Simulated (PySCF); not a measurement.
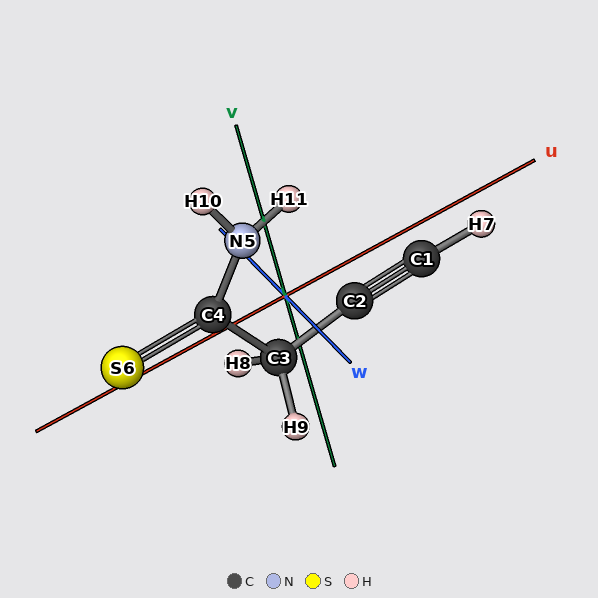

The lines u, v and w are the principal axes of the static dipole polarisability. Geometry: a frame of a GFN2-xTB molecular-dynamics simulation, not a minimum. Method: PBE0/def2-SVPD (PySCF 2.14.0).

Question: Along which axis is the molecule most polarisable, and along which least?

Answer: Most along u (nearly parallel to the C4–S6 bond), least along w.

Question: Give the three principal values.

Answer: u 114.7, v 69.5, w 52.6 bohr³; mean 79.0, anisotropy 55.7 bohr³.

Timing: the TDDFT PBE0/def2-SVPD run behind this (11 atoms in its input) needed 14 s on one thread of Intel Xeon Platinum 8488C, with a peak memory of 0.71 GiB. The host was shared with other jobs.
